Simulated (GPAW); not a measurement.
## Ti K ELNES/XANES of BaTiO3 (Pm-3m) from DFT

Aim: the near-edge shape at the Ti K edge of BaTiO3 (Pm-3m), and what the core hole does to it.

Calculated with GPAW 26.7.0; X-ray absorption from dipole matrix elements to empty bands, plane-wave PAW PBE+U.

**1. The structure**

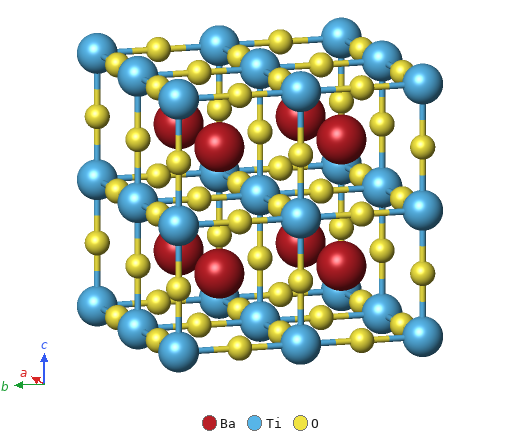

The starting structure, seen from a free direction (barium red, titanium blue, oxygen yellow). 2×2×2 cells are drawn. Some periodic images of atoms are drawn too.

Coordinates:

```xyz
5
Lattice="4.0060 0.0000 0.0000 0.0000 4.0060 0.0000 0.0000 0.0000 4.0060" Properties=species:S:1:pos:R:3 pbc="T T T"
Ba    2.0030    2.0030    2.0030
Ti    0.0000    0.0000    0.0000
O     0.0000    0.0000    2.0030
O     0.0000    2.0030    0.0000
O     2.0030    0.0000    0.0000
```

**2. Ground state of the crystal**

A plain self-consistent run shows whether there is a gap, which decides the set-up of the core-hole run.

scf.py

```python
import numpy as np
from ase import Atoms
from ase.parallel import parprint, paropen
from gpaw import GPAW, PW, FermiDirac, Mixer, MixerDif, setup_paths
from gpaw.test import gen
setup_paths.insert(0, '.')
gen('Ti', name='nch1s', xcname='PBE', corehole=(1, 0, 0), write_xml=True)
from gpaw.mpi import world
world.barrier()

atoms = Atoms('BaTiO3',
    cell=[[4.006, 0, 0],
     [0, 4.006, 0],
     [0, 0, 4.006]],
    scaled_positions=[[0.5, 0.5, 0.5],
     [0, 0, 0],
     [0, 0, 0.5],
     [0, 0.5, 0],
     [0.5, 0, 0]],
    pbc=True)
atoms.calc = calc = GPAW(legacy_gpaw=True, mode=PW(500), xc='PBE', setups={'Ti': ':d,4', 1: 'nch1s:d,4'},
    kpts={'size': (6, 6, 6), 'gamma': True}, occupations=FermiDirac(0.05),
    charge=0, mixer=Mixer(0.05, 8, 50), maxiter=150,
    convergence={'density': 0.0001}, txt='scf.txt')
energy = atoms.get_potential_energy() + calc.get_reference_energy()
ef = calc.get_fermi_level()
out = dict(energy=energy, fermi=ef, forces=atoms.get_forces().tolist())
parprint(f'all-electron energy {energy:.4f} eV, Fermi level {ef:.4f} eV')
ev = np.array([[calc.get_eigenvalues(k, s) for k in range(len(calc.get_ibz_k_points()))] for s in range(calc.get_number_of_spins())])
out['homo'], out['lumo'], out['counts'] = ev[ev < ef].max(), ev[ev > ef].min(), sorted(set((ev < ef).sum((0, 2)).tolist()))
out['filled'] = (ev[:, 0] < ef).sum(1).tolist()
import json
with paropen('out.json', 'w') as f:
    json.dump(out, f)
```

The run is started by

```sh
$ OMP_NUM_THREADS=1 mpirun -n 4 gpaw python scf.py
```

Numbers of over 12 decimals in the logs are rounded to 6 here.

Output:

```text
Input parameters:
  convergence: {density: 0.0001}
  kpts: {gamma: True,
         size: (6, 6, 6)}
  maxiter: 150
  mixer: {backend: pulay,
          beta: 0.05,
          method: separate,
          nmaxold: 8,
          weight: 50}
  mode: {ecut: 500.0,
         name: pw}
  occupations: {fixmagmom: False,
                name: fermi-dirac,
                width: 0.05}
  setups: {1: nch1s:d,4,
           Ti: :d,4}
  xc: PBE

Initialize ...

[... PAW data sets ...]

Reference energy: -250624.414163  # eV

Spin-paired calculation

[... convergence settings ...]
Symmetries present (total): 48
  [... symmetry matrices ...]

216 k-points: 6 x 6 x 6 Monkhorst-Pack grid + [1/12,1/12,1/12]
20 k-points in the irreducible part of the Brillouin zone
       k-points in crystal coordinates                weights
   0:     0.00000000    0.00000000    0.00000000          1/216
   1:     0.16666667    0.00000000    0.00000000          6/216
   2:     0.16666667    0.16666667    0.00000000         12/216
   3:     0.16666667    0.16666667    0.16666667          8/216
   4:     0.33333333    0.00000000    0.00000000          6/216
   5:     0.33333333    0.16666667    0.00000000         24/216
   6:     0.33333333    0.16666667    0.16666667         24/216
   7:     0.33333333    0.33333333    0.00000000         12/216
   8:     0.33333333    0.33333333    0.16666667         24/216
   9:     0.33333333    0.33333333    0.33333333          8/216
          ...
  19:     0.50000000    0.50000000    0.50000000          1/216

Wave functions: Plane wave expansion
  Cutoff energy: 500.000 eV
  Number of coefficients (min, max): 1614, 1654
  Pulay-stress correction: 0.000000 eV/Ang^3 (de/decut=0.000000)
  Using FFTW library
  Wavefunction extrapolation:
    Improved wavefunction reuse through dual PAW basis

Occupation numbers: Fermi-Dirac:
  width: 0.0500  # eV

Eigensolver
   Davidson(niter=2)

Densities:
  Coarse grid: 21*21*21 grid
  Fine grid: 42*42*42 grid
  Total Charge: 0.000000

Density mixing:
  Method: separate
  Backend: pulay
  Linear mixing parameter: 0.05
  old densities: 8
  Width of damping distribution: 1.1
  Damping of long wavelength oscillations: 50

[... Hamiltonian set-up ...]
Number of atoms: 5
Number of atomic orbitals: 30
Number of bands in calculation: 28
Number of valence electrons: 40
Bands to converge: occupied

... initialized

Initializing position-dependent things.

Density initialized from atomic densities
Creating initial wave functions:
  28 bands from LCAO basis set

Positions:
   0 Ba     2.003000    2.003000    2.003000    ( 0.0000,  0.0000,  0.0000)
   1 Ti     0.000000    0.000000    0.000000    ( 0.0000,  0.0000,  0.0000)
   2 O      0.000000    0.000000    2.003000    ( 0.0000,  0.0000,  0.0000)
   3 O      0.000000    2.003000    0.000000    ( 0.0000,  0.0000,  0.0000)
   4 O      2.003000    0.000000    0.000000    ( 0.0000,  0.0000,  0.0000)

Unit cell:
           periodic     x           y           z      points  spacing
  1. axis:    yes    4.006000    0.000000    0.000000    21     0.1908
  2. axis:    yes    0.000000    4.006000    0.000000    21     0.1908
  3. axis:    yes    0.000000    0.000000    4.006000    21     0.1908

  Lengths:   4.006000   4.006000   4.006000
  Angles:   90.000000  90.000000  90.000000

Effective grid spacing dv^(1/3) = 0.1908

iter:   1   -41.691778
iter:   2   -39.808051   -0.86  -0.93
iter:   3   -35.498750   -0.78  -1.00
iter:   4   -35.502830   -2.07  -1.37
iter:   5   -35.734483   -1.71  -1.41
iter:   6   -36.009740   -1.41  -1.66
iter:   7   -35.972090   -2.84  -1.59
iter:   8   -35.549398   -2.07  -1.60
iter:   9   -35.530400   -2.32  -1.99
iter:  10   -35.512752   -3.72  -2.38
iter:  11   -35.510395   -3.62  -2.86
iter:  12   -35.518790c  -3.67  -3.26
iter:  13   -35.511122c  -4.02  -2.53
iter:  14   -35.510353c  -4.51  -3.11
iter:  15   -35.510387c  -6.03  -3.84
iter:  16   -35.510345c  -5.84  -3.65
iter:  17   -35.510342c  -6.39  -4.05c
iter:  18   -35.510343c  -7.30  -4.77c
iter:  19   -35.510342c  -7.45c -4.68c

Converged after 19 iterations.

Dipole moment: (0.000000, 0.000000, 0.000000) |e|*Ang

Energy contributions relative to reference atoms: (reference = -250624.414163)

Kinetic:        +33.866218
Potential:      -35.533695
External:        +0.000000
XC:             -34.135107
Entropy (-ST):   -0.000000
Local:           +0.292242
SIC:             +0.000000
--------------------------
Free energy:    -35.510342
Extrapolated:   -35.510342

Showing only first 2 kpts
 Kpt  Band  Eigenvalues  Occupancy
  0    18      7.61980    2.00000
  0    19      7.61983    2.00000
  0    20     10.14347    0.00000
  0    21     10.14347    0.00000

  1    18      7.45318    2.00000
  1    19      7.45321    2.00000
  1    20     10.18996    0.00000
  1    21     10.64269    0.00000

Fermi level: 9.06043

Gap: 2.342 eV
Transition (v -> c):
  (s=0, k=19, n=19, [0.50, 0.50, 0.50]) -> (s=0, k=0, n=20, [0.00, 0.00, 0.00])
Direct/indirect transitions are different
Direct gap: 2.524 eV
Transition at: (s=0, k=0, n=19, [0.00, 0.00, 0.00])

Forces in eV/Ang:
  0 Ba    0.00000    0.00000    0.00000
  1 Ti    0.00000    0.00000    0.00000
  2 O     0.00000    0.00000    0.00000
  3 O     0.00000    0.00000    0.00000
  4 O     0.00000    0.00000    0.00000
Scalar-relativistic atomic PBE calculation for Ti (Titanium, Z=22)
Core hole in 1s state (1s occupation: 2.0)
600 radial gridpoints.
|------------------------------------------------|
|------------------------------------------------|
[... the atom generator's iteration count ...]

Energy contributions:
-------------------------
Kinetic:     +860.511654
XC:           -41.917692
Potential:  -1672.060769
-------------------------
Total:       -853.466807

state      eigenvalue         ekin         rmax
-----------------------------------------------
1s^2.0 :  -178.884102   236.117456        0.046
2s^2.0 :   -19.728922    40.906723        0.269
2p^6.0 :   -16.326572    39.665249        0.220
3s^2.0 :    -2.301366     8.380954        0.869
3p^6.0 :    -1.428160     7.112963        0.902
3d^2.0 :    -0.156485     3.683416        0.981
4s^2.0 :    -0.164137     0.832643        2.921
4p^0.0 :    -0.053893     0.437167        3.813
-----------------------------------------------
(units: Bohr and Hartree)

Generating PAW setup
Kinetic energy of the core from tauc = 796.397006
Cutoffs:
rc(s)=2.400
rc(p)=2.000
rc(d)=2.000
rc(vbar)=1.800
rc(comp)=2.300
rc(nct)=2.400

Kinetic energy of the core states: 792.039849
Charge: 0.0
Core electrons: 10.0
Valence electrons: 12.0
Pseudo-core charge: 0.000001
Shape function alpha=1.890
Pseudo-electron charge 6.356241
state    eigenvalue         norm
--------------------------------
3s(2) :    -2.301366     0.296262
4s(2) :    -0.164137     0.992018
3p(6) :    -1.428160     0.433832
4p(0) :    -0.053893     0.982293
3d(2) :    -0.156485     0.588344
*d    :     0.843515
--------------------------------

Diagonalizing with gridspacing h=0.050

state   all-electron     PAW
-------------------------------
3s:      -2.301366    -2.301666
3p:      -1.428160    -1.428851
3d:      -0.156485    -0.156983
*f:                    0.063889
-------------------------------
all-electron energy -250659.9245 eV, Fermi level 9.0604 eV
```

It took 8.3 s on 4 MPI ranks of Arm Neoverse V2, shared host; peak memory 0.19 GiB.

The mesh shows a gap of 2.34 eV, so the hole is first treated in a charged cell, without the excited electron.

**3. Spectrum without a core hole, Ti atom 2**

This cheap baseline ignores the attraction of the hole: it shows the absorber's empty states as they are in the ground state. The data set with a hole of occupation 0 only carries the core orbital.

The absorber has 6 O at 2.00 Å (octahedral, site symmetry m-3m).

xas.py

```python
import numpy as np
from ase import Atoms
from ase.parallel import parprint, paropen
from gpaw import GPAW, PW, FermiDirac, Mixer, MixerDif, setup_paths
from gpaw.test import gen
setup_paths.insert(0, '.')
gen('Ti', name='nch1s', xcname='PBE', corehole=(1, 0, 0), write_xml=True)
from gpaw.mpi import world
world.barrier()

atoms = Atoms('BaTiO3',
    cell=[[4.006, 0, 0],
     [0, 4.006, 0],
     [0, 0, 4.006]],
    scaled_positions=[[0.5, 0.5, 0.5],
     [0, 0, 0],
     [0, 0, 0.5],
     [0, 0.5, 0],
     [0.5, 0, 0]],
    pbc=True)
atoms.calc = calc = GPAW(legacy_gpaw=True, mode=PW(500), xc='PBE', setups={'Ti': ':d,4', 1: 'nch1s:d,4'},
    kpts={'size': (6, 6, 6), 'gamma': True}, occupations=FermiDirac(0.02),
    charge=0, mixer=Mixer(0.05, 8, 50), maxiter=150,
    convergence={'density': 0.0001}, txt='scf.txt')
energy = atoms.get_potential_energy() + calc.get_reference_energy()
ef = calc.get_fermi_level()
out = dict(energy=energy, fermi=ef, forces=atoms.get_forces().tolist())
parprint(f'all-electron energy {energy:.4f} eV, Fermi level {ef:.4f} eV')
ev = np.array([[calc.get_eigenvalues(k, s) for k in range(len(calc.get_ibz_k_points()))] for s in range(calc.get_number_of_spins())])
out['homo'], out['lumo'], out['counts'] = ev[ev < ef].max(), ev[ev > ef].min(), sorted(set((ev < ef).sum((0, 2)).tolist()))
out['filled'] = (ev[:, 0] < ef).sum(1).tolist()

from ase.units import Ha
from gpaw.xas import dipole_matrix_elements
nb = int(calc.get_number_of_electrons() / 2) + 47
top, nb = nb, nb + 8 + nb // 12
nscf = calc.fixed_density(kpts={'size': (5, 5, 5), 'gamma': True}, nbands=nb,
    convergence={'bands': top, 'eigenstates': 1e-5}, maxiter=60, txt='nscf.txt')
cell = atoms.cell.array
ops = [cell.T @ U.T @ np.linalg.inv(cell.T) for U in nscf.wfs.kd.symmetry.op_scc]
filled = [20]  # bands filled in the ground state, by spin
E = np.arange(-25, 34, 0.1)
fwhm = np.interp(E, [4, 25], [0.94, 3.5])
Y, X, zero, highest = 0, 0, 1e9, 1e9
for spin in range(nscf.get_number_of_spins()):
    wfs = nscf.wfs
    A = dipole_matrix_elements(wfs.setups[1])
    eps = np.zeros((wfs.kd.nibzkpts, nb))
    d = np.zeros((3, A.shape[1], wfs.kd.nibzkpts, nb), complex)
    for kpt in wfs.kpt_u:
        if kpt.s == spin and 1 in kpt.P_ani:
            eps[kpt.k] = kpt.eps_n * Ha
            d[:, :, kpt.k] = (kpt.weight * wfs.nspins / 2) ** 0.5 * np.inner(A, kpt.P_ani[1])
    world.sum(eps)
    world.sum(d)
    T = np.einsum('amkn,bmkn->abkn', d, d.conj()).real
    T = sum(np.einsum('ai,ijkn,bj->abkn', R, T, R) for R in ops) / len(ops)
    empty = np.ones_like(eps, bool) & (np.arange(nb) >= filled[spin])
    zero, highest = min(zero, eps[empty].min()), min(highest, eps[:, top - 1].min())
    lines = [(eps, T, empty)] if spin == 0 else lines + [(eps, T, empty)]
for eps, T, empty in lines:
    f = np.einsum('aakn->akn', T).reshape(3, -1)
    x = eps.ravel() - zero
    w = np.interp(x, E, fwhm) / 2.35482
    g = np.exp(-0.5 * ((E[:, None] - x) / w) ** 2) / (w * (2 * np.pi) ** 0.5)
    Y = Y + (f * empty.ravel()) @ g.T
    X = X + (f * ~empty.ravel()) @ g.T
out.update(E=E.round(2).tolist(), xas=Y.tolist(), xes=X.tolist(), zero=zero, valid=highest - zero, nk=len(eps), nb=nb)
for i in range(0, len(E), 10):
    parprint(f'{E[i]:7.2f}', *(f'{v:10.3e}' for v in Y[:, i]))
import json
with paropen('out.json', 'w') as f:
    json.dump(out, f)
```

The run is started by

```sh
$ OMP_NUM_THREADS=1 mpirun -n 4 gpaw python xas.py
```

Output:

```text
Input parameters:
  convergence: {density: 0.0001}
  kpts: {gamma: True,
         size: (6, 6, 6)}
  maxiter: 150
  mixer: {backend: pulay,
          beta: 0.05,
          method: separate,
          nmaxold: 8,
          weight: 50}
  mode: {ecut: 500.0,
         name: pw}
  occupations: {fixmagmom: False,
                name: fermi-dirac,
                width: 0.02}
  setups: {1: nch1s:d,4,
           Ti: :d,4}
[...]
*d    :     0.843515
--------------------------------

Diagonalizing with gridspacing h=0.050

state   all-electron     PAW
-------------------------------
3s:      -2.301366    -2.301666
3p:      -1.428160    -1.428851
3d:      -0.156485    -0.156983
*f:                    0.063889
-------------------------------
all-electron energy -250659.9245 eV, Fermi level 8.8363 eV
[...]
32.00  4.875e-07  4.875e-07  4.875e-07
  33.00  4.619e-07  4.619e-07  4.619e-07
[key lines of the parts left out:]
Converged after 19 iterations.
Dipole moment: (0.000000, -0.000000, 0.000000) |e|*Ang
Free energy:    -35.510342
Fermi level: 8.83631
```

Wall time 13 s (4 MPI ranks); peak memory 0.21 GiB.

The Ti K spectrum, Ti atom 2, no core hole (energy from the lowest empty level; intensity scaled to a mean of 1 over the first 20 eV):

| E (eV) | intensity |
| --- | --- |
| -2.0 | 0.00 |
| -0.5 | 0.00 |
| 1.0 | 0.03 |
| 2.5 | 0.21 |
| 4.0 | 0.34 |
| 5.5 | 0.20 |
| 7.0 | 0.12 |
| 8.5 | 0.13 |
| 10.0 | 0.33 |
| 11.5 | 1.73 |
| 13.0 | 2.12 |
| 14.5 | 1.95 |
| 16.0 | 1.78 |
| 17.5 | 2.07 |
| 19.0 | 1.93 |
| 20.5 | 1.77 |
| 22.0 | 1.81 |
| 23.5 | 1.97 |
| 25.0 | 2.19 |
| 26.5 | 1.98 |
| 28.0 | 1.61 |
| 29.5 | 1.41 |
| 31.0 | 1.40 |

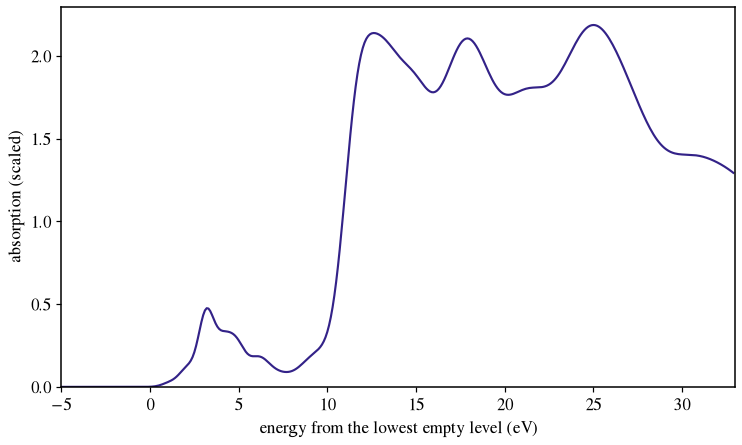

The Ti K edge, Ti atom 2, no core hole: main maxima at 12.6, 17.9 and 25.0 eV.

Main maxima below 30 eV (height): 3.2 eV (0.48), 12.6 eV (2.14), 17.9 eV (2.11) and 25.0 eV (2.19). A K edge sees empty p states. The weak features of the first eV are p character mixed into the empty d bands; the main 4p edge lies above them.

The same matrix elements for filled bands give the Ti K emission of Ti atom 2 (ground-state approximation; energy from the lowest empty level, largest value 1):

| E (eV) | emission |
| --- | --- |
| -24.0 | 0.00 |
| -22.5 | 0.00 |
| -21.0 | 0.00 |
| -19.5 | 0.10 |
| -18.0 | 0.30 |
| -16.5 | 0.00 |
| -15.0 | 0.00 |
| -13.5 | 0.00 |
| -12.0 | 0.01 |
| -10.5 | 0.00 |
| -9.0 | 0.00 |
| -7.5 | 0.01 |
| -6.0 | 0.35 |
| -4.5 | 0.37 |
| -3.0 | 0.14 |
| -1.5 | 0.00 |
| 0.0 | 0.00 |
| 1.5 | 0.00 |
| 3.0 | 0.00 |

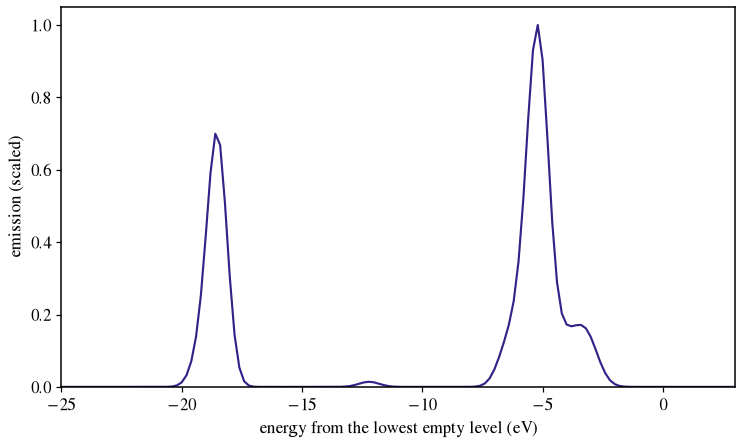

X-ray emission from the filled bands.

Emission maxima: -18.6 eV (0.70) and -5.2 eV (1.00).

**4. Reference energy of the supercell**

The photon energy needs a difference of total energies, so the cell and mesh of the coming hole run are first run without a hole.

scf.py, as its differences from that of step 2:

```diff
@@ -10,14 +10,29 @@
 
-atoms = Atoms('BaTiO3',
-    cell=[[4.006, 0, 0],
-     [0, 4.006, 0],
-     [0, 0, 4.006]],
-    scaled_positions=[[0.5, 0.5, 0.5],
+atoms = Atoms('Ba4Ti4O12',
+    cell=[[4.006, 4.006, 4.006],
+     [-4.006, 4.006, -4.006],
+     [-4.006, 4.006, 4.006]],
+    scaled_positions=[[0.5, 0, 0],
+     [0, 0.5, 0],
+     [0.5, 0.5, 0.5],
+     [0, 0, 0.5],
      [0, 0, 0],
-     [0, 0, 0.5],
-     [0, 0.5, 0],
-     [0.5, 0, 0]],
+     [0.5, 0.5, 0],
+     [0, 0.5, 0.5],
+     [0.5, 0, 0.5],
+     [0, 0.75, 0.25],
+     [0.5, 0.25, 0.25],
+     [0, 0.25, 0.75],
+     [0.5, 0.75, 0.75],
+     [0.25, 0.25, 0],
+     [0.75, 0.75, 0],
+     [0.25, 0.75, 0.5],
+     [0.75, 0.25, 0.5],
+     [0.25, 0, 0.75],
+     [0.75, 0.5, 0.75],
+     [0.25, 0.5, 0.25],
+     [0.75, 0, 0.25]],
     pbc=True)
-atoms.calc = calc = GPAW(legacy_gpaw=True, mode=PW(500), xc='PBE', setups={'Ti': ':d,4', 1: 'nch1s:d,4'},
-    kpts={'size': (6, 6, 6), 'gamma': True}, occupations=FermiDirac(0.05),
+atoms.calc = calc = GPAW(legacy_gpaw=True, mode=PW(500), xc='PBE', setups={'Ti': ':d,4', 4: 'nch1s:d,4'},
+    kpts={'size': (3, 3, 3), 'gamma': True}, occupations=FermiDirac(0.02),
     charge=0, mixer=Mixer(0.05, 8, 50), maxiter=150,
```

The run is started by

```sh
$ OMP_NUM_THREADS=1 mpirun -n 4 gpaw python scf.py
```

Output:

```text
Input parameters:
  convergence: {density: 0.0001}
  kpts: {gamma: True,
         size: (3, 3, 3)}
  maxiter: 150
  mixer: {backend: pulay,
          beta: 0.05,
          method: separate,
          nmaxold: 8,
          weight: 50}
  mode: {ecut: 500.0,
         name: pw}
  occupations: {fixmagmom: False,
                name: fermi-dirac,
                width: 0.02}
  setups: {4: nch1s:d,4,
           Ti: :d,4}
[...]
4s(2) :    -0.164137     0.992018
3p(6) :    -1.428160     0.433832
4p(0) :    -0.053893     0.982293
3d(2) :    -0.156485     0.588344
*d    :     0.843515
--------------------------------

Diagonalizing with gridspacing h=0.050

state   all-electron     PAW
-------------------------------
3s:      -2.301366    -2.301666
3p:      -1.428160    -1.428851
3d:      -0.156485    -0.156983
*f:                    0.063889
-------------------------------
all-electron energy -1002639.6714 eV, Fermi level 8.8358 eV
[key lines of the parts left out:]
Converged after 22 iterations.
Dipole moment: (-0.000000, -0.000000, -0.000000) |e|*Ang
Free energy:   -142.016195
Fermi level: 8.83579
```

The job ended after 36 s (4 MPI ranks; peak memory 0.37 GiB; 2.4 min of CPU time).

Reference energy: -1002639.671 eV with the cores included.

(Continued in part 2 of 3.)

[Banner, clock and machine lines of the logs are left out without a mark of their own.]

[Logs are printed without paths, hosts, clocks, repeated set-up lines and the standing remarks that a program may print on its own settings, such as how far it seeks lower states.]

[Hosts, paths, dates, database ids (printed as entryN), source tags and the programs' standing remarks are cut or masked in the printed files.]

[Lists of maxima count a maximum above −3 eV only where it reaches 4 % of the highest in the window and stands out from its surroundings by 2 % of it (1.5 % where it reaches 55 %); shoulders and weaker maxima are passed over, and of the rest the first, up to two pre-edge ones and the few strongest are named.]
